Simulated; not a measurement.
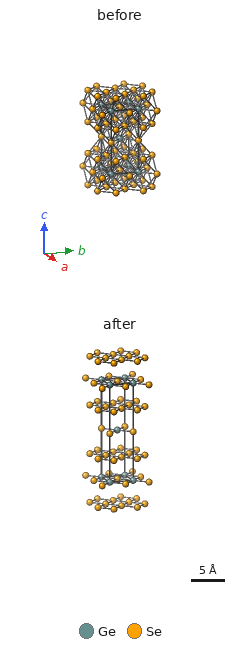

The structure of crystalline GeSe₃ (built on the TiAl3 (D0_22)_139 type) (coarse preliminary run) before (top) and after (bottom) a relaxation, at one scale.

A ball-and-stick model of the conventional cell (2 times the calculation's cell), seen slightly off an axis. Lengths and directions refer to the drawn axes.

Case: TiAl3 (D0_22) type (I4/mmm, No. 139).

These are results of DFT PBE, scalar-relativistic, plane waves, PAW, not measurements.

The input:
```yaml
crystal:
  lattice:
    - [-2.2106147201, 2.2106147201, 4.9379965177]
    - [2.2106147201, -2.2106147201, 4.9379965177]
    - [2.2106147201, 2.2106147201, -4.9379965177]
  atoms:
    - { symbol: Ge, position: [0.0, 0.0, 0.0] }
    - { symbol: Se, position: [0.5, 0.5, 0.0] }
    - { symbol: Se, position: [0.25, 0.75, 0.5] }
    - { symbol: Se, position: [0.75, 0.25, 0.5] }
basis:
  ecutwfc: 420
kpoints:
  mp_grid: { grid: [6, 6, 6] }
hamiltonian:
  xc: pbe
scf:
  occupations: { method: gaussian, width: 0.1 }
  lower_state_search: "off"
output:
  forces: true
  stress: true
  eigenvalues: true
relax:
  adjacent_minimum: "off"
  f_tol: 0.04
  max_steps: 70
  cell: { stress_tol: 0.4 }
```

Launched with:
```bash
dft run input.yaml --threads 1 --pin off --max-ram 2560MiB --backend cpu --events-out ev --progress --plain --runs-dir out
```

Summarise the run.

After 15 accepted moves (19 points after the start) the energy has fallen by 1.343 eV per cell of the calculation. All forces vanish by symmetry, so only the cell relaxes. Pressure: −6.63 GPa at the start and −0.01 GPa at the end. The line search rejected the trial step at point 8 of the run, counted from 0. The SCF was repeated 3 times at an unchanged geometry on a basis and grid sized afresh for the cell, which shifted the energy by 0.138 eV per cell of the calculation at most. The atoms keep their places relative to the cell (all moves are under 0.005 Å). Cell: a = b 4.421 → 3.787 Å (−14.4 %), c 9.876 → 15.234 Å (+54.3 %). Volume +13.1 %. Among the contacts that change: Se2–Se3 3.314 → 4.253 Å, Ge1–Se3 3.314 → 4.253 Å, Se3–Se4 3.126 → 2.677 Å, Ge1–Se2 3.126 → 2.677 Å. The space group stays I4/mmm (No. 139).

Cost: a run of the PBE cell relaxation behind this (4 atoms in its input) took 2.9 min (wall time) on one thread of Arm Neoverse V1, with a peak memory of 0.52 GiB. The host was shared with other jobs. The program was a development build.
